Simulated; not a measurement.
# KIr: one candidate of a structure search

The task: take a trial cell of KIr to zero force and stress.

Method: DFT PBE, scalar-relativistic, plane waves, PAW.

### Step 1. The starting structure

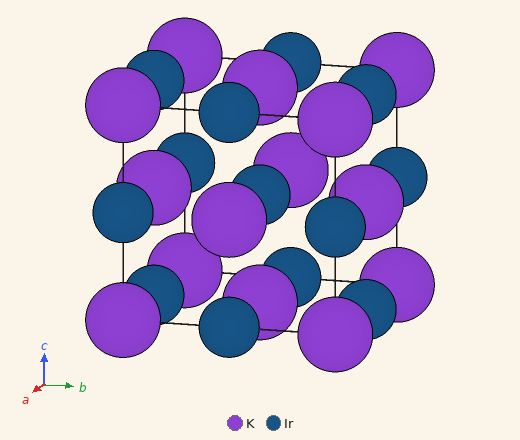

Start, viewed slightly off an axis; potassium purple, iridium blue. Atoms on the faces are drawn again on the opposite ones. The cell drawn here is the conventional one.

As a file:

```cif
data_structure
_symmetry_space_group_name_H-M 'Fm-3m'
_symmetry_Int_Tables_number 225
_cell_length_a 5.5889
_cell_length_b 5.5889
_cell_length_c 5.5889
_cell_angle_alpha 90.000
_cell_angle_beta 90.000
_cell_angle_gamma 90.000
_cell_volume 174.57
loop_
_atom_site_label
_atom_site_type_symbol
_atom_site_symmetry_multiplicity
_atom_site_Wyckoff_symbol
_atom_site_fract_x
_atom_site_fract_y
_atom_site_fract_z
_atom_site_occupancy
K1 K 4 a 0.00000 0.00000 0.00000 1
Ir1 Ir 4 b 0.50000 0.00000 0.00000 1
```

The cell is invented: species swapped into a database cell of HoSe (Fm-3m, No. 225), with K on the Ho sites and Ir on the Se sites. Its size is a rough estimate.

### Step 2. Probe: one point on a coarse mesh

input.yaml

```yaml
crystal:
  lattice:
    - [0.0, 2.79443304, 2.79443304]
    - [2.79443304, 0.0, 2.79443304]
    - [2.79443304, 2.79443304, 0.0]
  atoms:
    - { symbol: K, position: [0.0, 0.0, 0.0] }
    - { symbol: Ir, position: [0.5, 0.5, 0.5] }
basis:
  ecutwfc: 420
kpoints:
  mp_grid: { grid: [6, 6, 6] }
hamiltonian:
  xc: pbe
scf:
  occupations: { method: gaussian, width: 0.1 }
  lower_state_search: "off"
output:
  forces: true
  stress: true
  eigenvalues: true
```

On the command line:

```console
> dft run input.yaml --threads 1 --pin off --max-ram 2048MiB --backend cpu --events-out ev --progress --plain --runs-dir out
```

What it wrote (excerpt; [...] marks lines left out):

```text
Warning: RAYON_NUM_THREADS=1 ignored (pool sized by the plan → 1); use --threads N
[...]
Pseudopotentials: kind: paw
Pseudopotential: K, paw, valence charge 9, recommended cutoff 420 eV (normal), K.paw
Pseudopotential: Ir, paw, valence charge 17, recommended cutoff 420 eV (normal), Ir.paw
Functional definition: PBE
[...]
Crystal: 2 atoms, lattice volume = 43.643 Å³
Basis set: ecut = 420 eV, 869 PW (Γ), exchange–correlation on 54×54×54 points (8 copies of the dense FFT grid, shifted against one another)
Bands: 17, of which v1, the nominal top of the filled ones, is band 13 counted from 1 (12 counted from 0)
Symmetry: 48 space group operations
Space group: Fm-3m (ITA 225), of the structure as read, at distance tolerance 3.5e-5 Å
[...]
SCF converged after 6 iterations
Free energy (F): -13467.755485 eV
[...]
E sigma→0 (E₀):  -13467.739965 eV
Entropy (-TS):   -0.031039 eV (-15.519 meV/atom)
Fermi energy:    10.897239 eV
[...]
--- Forces (eV/Å), atoms counted from 1 ---
  atom   1  K     -0.00000000     0.00000000     0.00000000
  atom   2  Ir     0.00000000    -0.00000000    -0.00000000
[...]
--- Stress (GPa, compression-positive) ---
       11.996139       0.000000      -0.000000
        0.000000      11.996139      -0.000000
        0.000000       0.000000      11.996139
  P = ⅓ Tr σ = 11.9961 GPa (119.961 kbar)
--- Band table (eV; the first three rows and the last of 16) ---
  k-point 0: bands = ["-79.1018", "-36.1109", "-36.1109", "-36.1109", "-18.0787", "-1.5375", "-1.5375", "-1.5375", "7.1496", "9.6061", "9.6061", "9.6061", "9.6800", "9.6800", "19.9361", "19.9361", "19.9361"]
[...]
```

Wall time 0.73 s (1 thread of Arm Neoverse V2, shared host); peak memory 0.28 GiB.

From the probe: pressure 12.0 GPa, largest force 0.00 eV/Å, gap on this mesh none (metal). A cheap, loose relaxation comes first.

### Step 3. Coarse relaxation

input.yaml, as its differences from that of step 2:

```diff
@@ -21 +21,6 @@
   eigenvalues: true
+relax:
+  adjacent_minimum: "off"
+  f_tol: 0.04
+  max_steps: 70
+  cell: { stress_tol: 0.4 }
```

On the command line:

```console
> dft run input.yaml --threads 1 --pin off --max-ram 2048MiB --backend cpu --events-out ev --progress --plain --runs-dir out
```

What it wrote:

```text
Warning: RAYON_NUM_THREADS=1 ignored (pool sized by the plan → 1); use --threads N
Engine: dft, aarch64-unknown-linux-gnu
[... 4 set-up lines as earlier in the session ...]
  parameter kappa = 0.804
  parameter beta = 0.06672455060314922
  exchange = pbe_x(kappa = kappa, mu = beta*pi^2/3)
  correlation = pbe_c(beta = beta)
Crystal: 2 atoms, lattice volume = 43.643 Å³
Basis set: ecut = 420 eV, 869 PW (Γ), exchange–correlation on 54×54×54 points (8 copies of the dense FFT grid, shifted against one another)
Bands: 17, of which v1, the nominal top of the filled ones, is band 13 counted from 1 (12 counted from 0)
[... 2 set-up lines as earlier in the session ...]
k-points: 16 of 216
Non-local potential: K, projectors of the file, l = 0: 3, l = 1: 2, l = 2: 2
Non-local potential: Ir, projectors of the file, l = 0: 3, l = 1: 2, l = 2: 2, l = 3: 1
PAW form: soft (Blöchl's): semilocal exchange-correlation on the pseudo side does not see the compensation charge
PAW one-centre angular grid: K, 110 points (default); XC on 64 Gauss nodes
PAW one-centre angular grid: Ir, 590 points (default); XC on 64 Gauss nodes
Initial density: superposition of atomic densities (neutral atoms: chi_scale 0, normalization atom), corrected by the library's trained network
Initial wavefunctions: pseudopotential atomic-orbital guess
Functional: x = pbe(κ = 0.804, μ = 0.2195149727645171), c = pbe(β = 0.06672455060314922)
SCF iter   1: F=—  HF=-13467.755146 eV  |F-HF|=—  |Δ(HF+E_count)|=         —  Δρ=6.32e-3  dr2=6.04e-3  ethr=1.77e-3  ⟨swp⟩=5.2  Hψ=1360  notcnv=0
preconditioner: auto → Kerker (q_TF=auto, 2.503 Å⁻¹)  [metal: Δε(μ)=0.040 eV  Ē_g=9.385 eV  σ=0.100 eV  W_gap=0.22  n_scr=14 (ndim 8)  ℏωp=22.5 eV  f_vac=0.000  D(μ)=6.26/eV (n_scr^D=112)]
SCF iter   2: F=—  HF=-13467.755368 eV  |F-HF|=—  |Δ(HF+E_count)|=   2.22e-4  Δρ=3.22e-3  dr2=3.31e-3  ethr=2.32e-5  ⟨swp⟩=1.1  Hψ=402  notcnv=0
SCF iter   3: F=—  HF=-13467.755410 eV  |F-HF|=—  |Δ(HF+E_count)|=   4.20e-5  Δρ=7.19e-4  dr2=2.81e-4  ethr=1.27e-5  ⟨swp⟩=1.5  Hψ=304  notcnv=0
SCF iter   4: F=—  HF=-13467.755475 eV  |F-HF|=—  |Δ(HF+E_count)|=   6.51e-5  Δρ=2.25e-4  dr2=3.37e-5  ethr=1.08e-6  ⟨swp⟩=1.7  Hψ=307  notcnv=0
SCF iter   5: F=—  HF=-13467.755484 eV  |F-HF|=—  |Δ(HF+E_count)|=   9.28e-6  Δρ=6.57e-5  dr2=2.47e-6  ethr=1.30e-7  ⟨swp⟩=2.4  Hψ=341  notcnv=0
SCF iter   6: F=-13467.755485 eV  HF=-13467.755485 eV  |F-HF|=1.85e-8  |Δ(HF+E_count)|=   1.32e-7  Δρ=1.09e-5  dr2=4.26e-8  ethr=3.85e-10  ⟨swp⟩=3.2  Hψ=1015  notcnv=0
SCF 1 converged in 6 iterations: F = -13467.755485 eV  dr2 = 4.26e-8
relax step   1: F+E_penalty+E_count = -13467.75548464 eV  Δ(F+E_penalty+E_count) = +0.000e0 eV  max|allowed force component| = 3.691e-29 eV/Å  Δτ_max = 0.0000 Å  P = +11.996 GPa  Ω = 43.643 Å³  (6 SCF iters, dr2 threshold 1.00e-7 eV, accepted)
Crystal: 2 atoms, lattice volume = 50.342 Å³
Basis set: ecut = 420 eV, 941 PW (Γ), exchange–correlation on 54×54×54 points (8 copies of the dense FFT grid, shifted against one another)
Initial density: handed on by an earlier stage of this run
Initial wavefunctions: those handed on with the density
iter 1 solved again at ethr=1.82e-4 eV; its pass at ethr=3.10e-3 eV (dr2=4.74e-2 eV) is discarded
SCF iter   1: F=—  HF=-13468.117046 eV  |F-HF|=—  |Δ(HF+E_count)|=         —  Δρ=1.04e-2  dr2=4.47e-2  ethr=1.82e-4  ⟨swp⟩=1.0  Hψ=1583  notcnv=0
preconditioner: auto → Kerker (q_TF=auto, 2.444 Å⁻¹)  [metal: Δε(μ)=0.012 eV  Ē_g=8.952 eV  σ=0.100 eV  W_gap=0.07  n_scr=14 (ndim 8)  ℏωp=20.9 eV  f_vac=0.000  D(μ)=7.99/eV (n_scr^D=136)]
SCF iter   2: F=—  HF=-13468.112868 eV  |F-HF|=—  |Δ(HF+E_count)|=   4.18e-3  Δρ=5.19e-3  dr2=1.77e-2  ethr=1.72e-4  ⟨swp⟩=1.0  Hψ=272  notcnv=0
SCF iter   3: F=—  HF=-13468.110265 eV  |F-HF|=—  |Δ(HF+E_count)|=   2.60e-3  Δρ=1.16e-3  dr2=1.15e-3  ethr=6.80e-5  ⟨swp⟩=1.2  Hψ=275  notcnv=0
SCF iter   4: F=—  HF=-13468.110162 eV  |F-HF|=—  |Δ(HF+E_count)|=   1.03e-4  Δρ=2.54e-4  dr2=2.30e-5  ethr=4.44e-6  ⟨swp⟩=2.0  Hψ=331  notcnv=0
SCF iter   5: F=—  HF=-13468.110169 eV  |F-HF|=—  |Δ(HF+E_count)|=   6.99e-6  Δρ=6.15e-5  dr2=2.91e-6  ethr=8.86e-8  ⟨swp⟩=2.8  Hψ=471  notcnv=0
SCF iter   6: F=-13468.110169 eV  HF=-13468.110169 eV  |F-HF|=9.96e-8  |Δ(HF+E_count)|=   2.46e-8  Δρ=1.24e-5  dr2=5.95e-8  ethr=7.69e-10  ⟨swp⟩=2.9  Hψ=934  notcnv=0
SCF 2 converged in 6 iterations: F = -13468.110169 eV  dr2 = 5.95e-8
relax step   2: F+E_penalty+E_count = -13468.11016870 eV  Δ(F+E_penalty+E_count) = -3.547e-1 eV  max|allowed force component| = 1.645e-28 eV/Å  Δτ_max = 0.0000 Å  P = +5.677 GPa  Ω = 50.342 Å³  energy of the carried Pulay correction = -8.008e-4 eV  (6 SCF iters, dr2 threshold 2.00e-7 eV, accepted)
Crystal: 2 atoms, lattice volume = 57.693 Å³
Basis set: ecut = 420 eV, 1139 PW (Γ), exchange–correlation on 54×54×54 points (8 copies of the dense FFT grid, shifted against one another)
iter 1 solved again at ethr=7.53e-5 eV; its pass at ethr=3.10e-3 eV (dr2=1.96e-2 eV) is discarded
SCF iter   1: F=—  HF=-13468.273292 eV  |F-HF|=—  |Δ(HF+E_count)|=         —  Δρ=6.42e-3  dr2=1.77e-2  ethr=7.53e-5  ⟨swp⟩=1.0  Hψ=1589  notcnv=0
preconditioner: auto → Kerker (q_TF=auto, 2.389 Å⁻¹)  [metal: Δε(μ)=0.021 eV  Ē_g=8.616 eV  σ=0.100 eV  W_gap=0.12  n_scr=14 (ndim 8)  ℏωp=19.6 eV  f_vac=0.000  D(μ)=9.22/eV (n_scr^D=168)]
SCF iter   2: F=—  HF=-13468.272325 eV  |F-HF|=—  |Δ(HF+E_count)|=   9.67e-4  Δρ=3.25e-3  dr2=7.18e-3  ethr=6.81e-5  ⟨swp⟩=1.0  Hψ=272  notcnv=0
SCF iter   3: F=—  HF=-13468.271654 eV  |F-HF|=—  |Δ(HF+E_count)|=   6.71e-4  Δρ=7.02e-4  dr2=5.59e-4  ethr=2.76e-5  ⟨swp⟩=1.3  Hψ=277  notcnv=0
SCF iter   4: F=—  HF=-13468.271595 eV  |F-HF|=—  |Δ(HF+E_count)|=   5.89e-5  Δρ=1.72e-4  dr2=1.63e-5  ethr=2.15e-6  ⟨swp⟩=2.0  Hψ=325  notcnv=0
SCF iter   5: F=—  HF=-13468.271601 eV  |F-HF|=—  |Δ(HF+E_count)|=   5.71e-6  Δρ=5.87e-5  dr2=3.21e-6  ethr=6.26e-8  ⟨swp⟩=3.0  Hψ=480  notcnv=0
SCF iter   6: F=-13468.271601 eV  HF=-13468.271601 eV  |F-HF|=1.19e-7  |Δ(HF+E_count)|=   1.13e-7  Δρ=1.24e-5  dr2=7.50e-8  ethr=7.69e-10  ⟨swp⟩=2.9  Hψ=934  notcnv=0
SCF 3 converged in 6 iterations: F = -13468.271601 eV  dr2 = 7.50e-8
relax step   3: F+E_penalty+E_count = -13468.27160103 eV  Δ(F+E_penalty+E_count) = -1.614e-1 eV  max|allowed force component| = 2.998e-29 eV/Å  Δτ_max = 0.0000 Å  P = +1.682 GPa  Ω = 57.693 Å³  energy of the carried Pulay correction = -1.559e-3 eV  (6 SCF iters, dr2 threshold 2.00e-7 eV, accepted)
[... 11 lines left out ...]
relax step   4: F+E_penalty+E_count = -13468.29184993 eV  Δ(F+E_penalty+E_count) = -2.025e-2 eV  max|allowed force component| = 2.209e-29 eV/Å  Δτ_max = 0.0000 Å  P = +0.091 GPa  Ω = 61.465 Å³  energy of the carried Pulay correction = -1.907e-3 eV  (6 SCF iters, dr2 threshold 2.00e-7 eV, accepted)
[... 11 lines left out ...]
relax step   5: F+E_penalty+E_count = -13468.31668397 eV  Δ(F+E_penalty+E_count) = -2.483e-2 eV  max|allowed force component| = 3.175e-29 eV/Å  Δτ_max = 0.0000 Å  P = +1.018 GPa  Ω = 61.465 Å³  stress off target by 1.02e0 GPa  SCF on the basis re-selected at this cell (its energy is not comparable with the rows above)  (6 SCF iters)
[... 12 lines left out ...]
relax step   6: F+E_penalty+E_count = -13468.32838342 eV  Δ(F+E_penalty+E_count) = -1.170e-2 eV  max|allowed force component| = 1.867e-28 eV/Å  Δτ_max = 0.0000 Å  P = +0.477 GPa  Ω = 64.079 Å³  energy of the carried Pulay correction = -3.103e-4 eV  (6 SCF iters, dr2 threshold 2.00e-7 eV, accepted)
[... 12 lines left out ...]
relax step   7: F+E_penalty+E_count = -13468.33202383 eV  Δ(F+E_penalty+E_count) = -3.640e-3 eV  max|allowed force component| = 1.554e-28 eV/Å  Δτ_max = 0.0000 Å  P = +0.063 GPa  Ω = 66.576 Å³  energy of the carried Pulay correction = -7.812e-4 eV  (6 SCF iters, dr2 threshold 2.00e-7 eV, accepted)
Basis set: ecut = 420 eV, 1291 PW (Γ), exchange–correlation on 64×64×64 points (8 copies of the dense FFT grid, shifted against one another)
iter 1 solved again at ethr=5.04e-7 eV; its pass at ethr=3.10e-3 eV (dr2=1.31e-4 eV) is discarded
SCF iter   1: F=—  HF=-13468.331430 eV  |F-HF|=—  |Δ(HF+E_count)|=         —  Δρ=2.71e-4  dr2=1.90e-6  ethr=5.04e-7  ⟨swp⟩=2.7  Hψ=1962  notcnv=0
preconditioner: auto → Kerker (q_TF=auto, 2.333 Å⁻¹)  [metal: Δε(μ)=0.024 eV  Ē_g=8.350 eV  σ=0.100 eV  W_gap=0.13  n_scr=14 (ndim 8)  ℏωp=18.2 eV  f_vac=0.005  D(μ)=12.65/eV (n_scr^D=258)]
SCF iter   2: F=—  HF=-13468.332103 eV  |F-HF|=—  |Δ(HF+E_count)|=   6.72e-4  Δρ=1.37e-4  dr2=4.04e-7  ethr=7.31e-9  ⟨swp⟩=2.4  Hψ=434  notcnv=0
SCF iter   3: F=—  HF=-13468.332326 eV  |F-HF|=—  |Δ(HF+E_count)|=   2.23e-4  Δρ=1.29e-5  dr2=2.45e-8  ethr=1.56e-9  ⟨swp⟩=2.1  Hψ=470  notcnv=0
SCF iter   4: F=—  HF=-13468.332328 eV  |F-HF|=—  |Δ(HF+E_count)|=   1.79e-6  Δρ=2.44e-6  dr2=9.16e-9  ethr=9.44e-11  ⟨swp⟩=1.7  Hψ=286  notcnv=0
iter 5 did not close the SCF: its close was put off for the readings that it lacked (scf_convergence_deferred on its scf_iter line)
SCF iter   5: F=-13468.332328 eV  HF=-13468.332328 eV  |F-HF|=7.82e-10  |Δ(HF+E_count)|=   2.55e-9  Δρ=8.57e-7  dr2=1.26e-9  ethr=3.52e-11  ⟨swp⟩=1.1  Hψ=273  notcnv=0
SCF iter   6: F=-13468.332328 eV  HF=-13468.332328 eV  |F-HF|=2.18e-11  |Δ(HF+E_count)|=  1.27e-11  Δρ=2.74e-7  dr2=5.11e-11  ethr=4.84e-12  ⟨swp⟩=2.1  Hψ=901  notcnv=0
SCF 8 converged in 6 iterations: F = -13468.332328 eV  dr2 = 5.11e-11
relax step   8: F+E_penalty+E_count = -13468.33232757 eV  Δ(F+E_penalty+E_count) = -3.037e-4 eV  max|allowed force component| = 1.712e-28 eV/Å  Δτ_max = 0.0000 Å  P = +0.036 GPa  Ω = 66.576 Å³  stress off target by 3.56e-2 GPa  SCF on the basis re-selected at this cell (its energy is not comparable with the rows above)  (6 SCF iters)
basis re-selected at this cell: Δ(F+E_penalty+E_count) = -3.037e-4 eV, ΔP = -0.027 GPa vs the last step (what re-selecting the basis moved, of the pressure what is left beyond the Pulay correction that the steps carried, after the strain that the cell walked since its last selection, with what the two solves' SCF thresholds leave and, on support functions, any second-order correction that the steps lacked; it is no measure of the basis error at this ecutwfc). The dense FFT grid was sized anew with the basis: this SCF ran on 32×32×32 points, the steps before it on 30×30×30, so part of this shift can come from that change (see relax.cell in the input reference). This SCF's stress stands 3.56e-2 GPa from its target on what of the cell is left free (relax.cell.stress_tol is 4.00e-1 GPa) and its largest allowed force component is 1.71e-28 eV/Å (relax.f_tol is 4.00e-2 eV/Å): within both
SCF converged after 6 iterations
Free energy (F): -13468.332328 eV
Harris-Foulkes:  -13468.332328 eV  (|F-HF|=2.18e-11)
Internal energy: -13468.269092 eV  (E = F + TS)
E sigma→0 (E₀):  -13468.300710 eV
Entropy (-TS):   -0.063236 eV (-31.618 meV/atom)
Fermi energy:    5.446589 eV
--- Per-component energies (eV) ---
  E_band       = -455.807181
  E_kinetic    = 877.119709
  E_local      = -2816.449824  (includes V_loc(G=0)·N_el)
  E_nonlocal   = 90.834093
  E_hartree    = 1057.153059
  E_xc         = -398.410630
  E_vxc        = -458.321308  (∫ρ·V_xc dr)
  E_paw        = -10006.930831  (= ΣΔE_a)
  E_vpaw       = -263.295728  (= ΣTr[D̂ρ^β])
  E_aug_tail   = 0.000061  (compensation charges beyond the density's cutoff)
  E_ewald      = -2271.584730
  E_smearing   = -0.063236  (= −TS)
  E_closure    = -0.000000  (closes the sum)
  Σ components = -13468.332328   (vs F -13468.332328, Δ=0.00e0)
--- Forces (eV/Å), atoms counted from 1 ---
  atom   1  K     -0.00000000     0.00000000    -0.00000000
  atom   2  Ir     0.00000000     0.00000000     0.00000000
  max |Σ_I F_I| component: 3.31e-28 eV/Å
--- Stress (GPa, compression-positive) ---
        0.035562      -0.000000      -0.000000
       -0.000000       0.035562      -0.000000
       -0.000000       0.000000       0.035562
  P = ⅓ Tr σ = 0.0356 GPa (0.356 kbar)
--- Band table (eV; the first three rows and the last of 16) ---
  k-point 0: bands = ["-84.5023", "-41.4422", "-41.4422", "-41.4422", "-23.3449", "-6.8518", "-6.8518", "-6.8518", "2.7052", "4.9632", "4.9632", "4.9632", "5.0056", "5.0056", "13.4296", "13.4296", "13.4296"]
  k-point 1: bands = ["-84.5023", "-41.4425", "-41.4423", "-41.4423", "-23.3426", "-6.8921", "-6.8606", "-6.8606", "3.0736", "4.9646", "5.0290", "5.0290", "5.1006", "5.1006", "11.2586", "12.4060", "12.4060"]
  k-point 2: bands = ["-84.5023", "-41.4429", "-41.4423", "-41.4423", "-23.3381", "-6.9701", "-6.8781", "-6.8781", "3.9959", "5.1027", "5.1378", "5.1378", "5.3435", "5.3435", "8.6576", "11.1421", "11.1421"]
  k-point 15: bands = ["-84.5023", "-41.4429", "-41.4427", "-41.4426", "-23.3345", "-6.9507", "-6.9151", "-6.9136", "4.7816", "4.8757", "5.2464", "5.3093", "5.3509", "5.5255", "8.5338", "9.7961", "10.1979"]
--- Relaxed structure (6 steps of the walk, 6 accepted, 2 SCFs on fresh bases) ---
  F+E_penalty+E_count = -13468.33232757 eV   max|allowed force component| = 1.712e-28 eV/Å   (the final SCF, on the basis selected at the relaxed cell)
  cell:  # Å, volume = 66.5756 Å³
    - [4.356543088125729e-33, 3.2168318555008995, 3.2168318555008995]
    - [3.2168318555008995, -2.2419636944740597e-33, 3.2168318555008995]
    - [3.2168318555008995, 3.2168318555008995, -7.643058049343382e-34]
  atoms:
    - { symbol: K, position: [2.72809281460854e-35, -2.871676647015542e-35, -7.179191617063839e-35] }
    - { symbol: Ir, position: [0.49999999999999994, 0.49999999999999994, 0.49999999999999994] }
```

Wall time 6.9 s (1 thread of Arm Neoverse V2, shared host); peak memory 0.32 GiB.

The steps of the relaxation:

```csv
step,E - E(step 1) (eV/cell),largest force component (eV/Å),pressure (GPa),volume (Å³)
1,0.0000,0.0000,12.00,43.64
2,-0.3547,0.0000,5.68,50.34
3,-0.5161,0.0000,1.68,57.69
4,-0.5364,0.0000,0.09,61.47
5,-0.5612,0.0000,1.02,61.47
6,-0.5729,0.0000,0.48,64.08
7,-0.5765,0.0000,0.06,66.58
8,-0.5768,0.0000,0.04,66.58
```

Step 1 is the start. Steps 5, 8 each repeat the geometry before them on a plane-wave basis chosen anew, so the energy can jump there without any move.

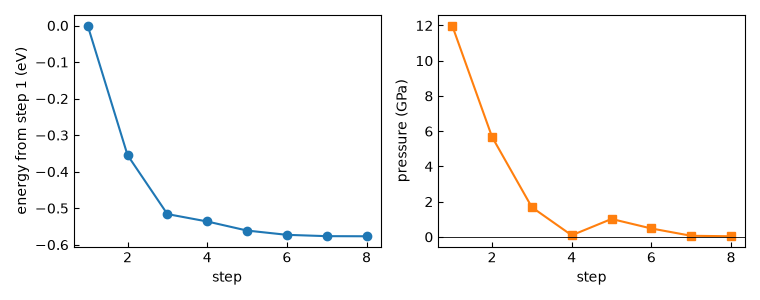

Energy and pressure along the relaxation.

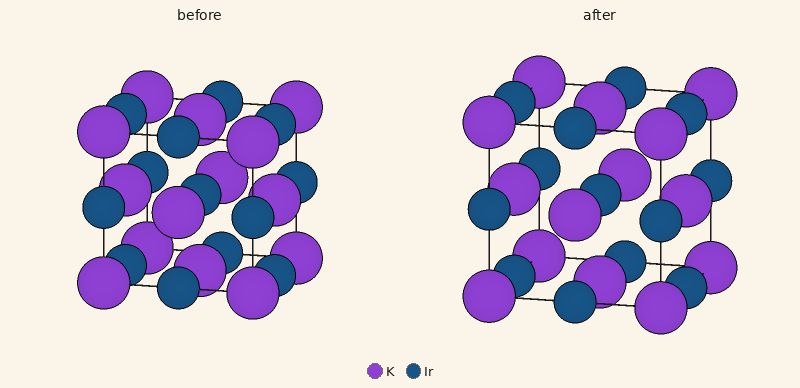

The structure before (left) and after (right) the relaxation, drawn at the same scale.

Lengths and angles in the start's conventional setting:

|  | before | after | change |
| --- | --- | --- | --- |
| a (Å) | 5.589 | 6.434 | +15.1 % |
| b (Å) | 5.589 | 6.434 | +15.1 % |
| c (Å) | 5.589 | 6.434 | +15.1 % |
| volume (Å³/atom) | 21.82 | 33.29 | +52.5 % |
| shortest distance (Å) | 2.794 | 3.217 | +15.1 % |
| space group (0.01 Å) | Fm-3m | Fm-3m | same |

The run keeps the 48 symmetry operations of the start, so it could not have lowered the symmetry.

### Step 4. Spin check on a coarse mesh

input.yaml

```yaml
crystal:
  lattice:
    - [0.0, 3.2168318555, 3.2168318555]
    - [3.2168318555, 0.0, 3.2168318555]
    - [3.2168318555, 3.2168318555, 0.0]
  atoms:
    - { symbol: K, position: [0.0, 0.0, 0.0] }
    - { symbol: Ir, position: [0.5, 0.5, 0.5], spin: 1.0 }
basis:
  ecutwfc: 420
kpoints:
  mp_grid: { grid: [6, 6, 6] }
hamiltonian:
  xc: pbe
scf:
  occupations: { method: gaussian, width: 0.1 }
  lower_state_search: "off"
output:
  forces: true
  stress: true
  eigenvalues: true
  populations: true
magnetization:
  spin_polarized: true
```

On the command line:

```console
> dft run input.yaml --threads 1 --pin off --max-ram 2048MiB --backend cpu --events-out ev --progress --plain --runs-dir out
```

What it wrote (excerpt; [...] marks lines left out):

```text
[...]
SCF converged after 15 iterations
Magnetization: 2.0000 μB (14.0000 up, 12.0000 down)
Absolute magnetization: 2.0572 μB (∫|ρ↑−ρ↓|, with the PAW one-centre terms)
Spin contamination: 0.0140 ħ² per cell (⟨S²⟩ above its minimum at these occupations)
Per-site moments (μB) at R_I (Å): [(-0.006005251255361859, 1.3269431403937502), (1.853964531686733, 1.3269431403937502)]
Free energy (F): -13468.726319 eV
[...]
  P = ⅓ Tr σ = 2.0695 GPa (20.695 kbar)
--- Band table (eV; the first three rows and the last of 32) ---
  k-point 0 ↑: bands = ["-85.1456", "-42.1686", "-42.1686", "-42.1686", "-23.2451", "-6.7548", "-6.7548", "-6.7548", "2.4748", "4.1815", "4.1815", "4.1815", "4.5669", "4.5669", "13.3805", "13.3805", "13.3805", "13.7341"]
[...]
--- Löwdin populations: 2 sites ---
  site symbol       q [e]    m [muB]
     0      K      8.5027    -0.0334
     1     Ir     17.3642     2.0618
  spilling = 0.005118 (of n_electrons = 26.000000)
```

Run time: 3.1 s. Hardware: 1 thread of Arm Neoverse V2, shared host; peak memory 0.31 GiB.

By site:

| atom | moment in the atom's sphere (μB) | Löwdin electrons |
| --- | --- | --- |
| K1 | -0.01 | 8.50 |
| Ir2 | 1.85 | 17.36 |

The same cell is solved with trial moments on Ir. The largest site moment that stays is 1.85 μB and the cell's total 2.00 μB. The workflow keeps spin only above 0.25 μB on a site, so spin is kept from here on.

(Part 1 of 3 ends here.)
